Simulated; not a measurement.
```xyz
16
charge 0, multiplicity 1
H    -1.1500   -1.1615   -0.7780
H    -1.1500   -1.1615   -1.5220
H    -1.1500   -1.1615    1.5220
H    -1.1500   -1.1615    0.7780
H    -1.1500    1.1615   -0.7780
H    -1.1500    1.1615   -1.5220
H    -1.1500    1.1615    1.5220
H    -1.1500    1.1615    0.7780
H     1.1500   -1.1615   -0.7780
H     1.1500   -1.1615   -1.5220
H     1.1500   -1.1615    1.5220
H     1.1500   -1.1615    0.7780
H     1.1500    1.1615   -0.7780
H     1.1500    1.1615   -1.5220
H     1.1500    1.1615    1.5220
H     1.1500    1.1615    0.7780
```

Geometry: a fixed input geometry, not necessarily a minimum.

Work out the structure from the coordinates.

The species is H₁₆. As SMILES it reads `[H][H].[H][H].[H][H].[H][H].[H][H].[H][H].[H][H].[H][H]`. Judged by distances it falls into 8 fragments: H2, H2, H2, H2, H2, H2, H2, H2. It has no ring.

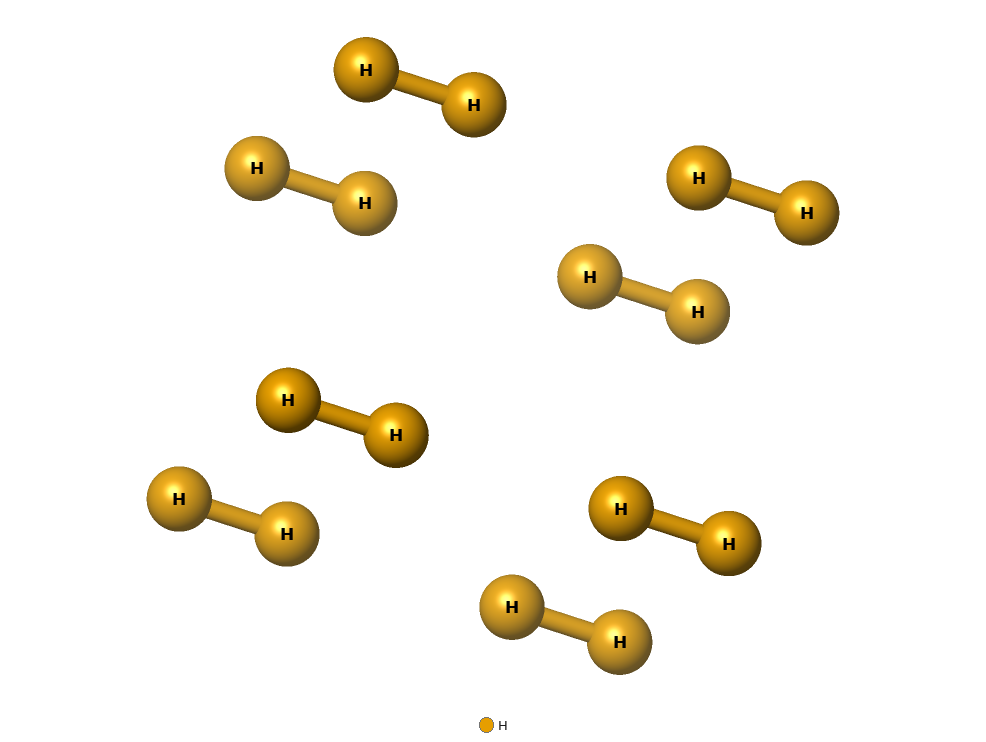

The picture comes from a calculation with the program.
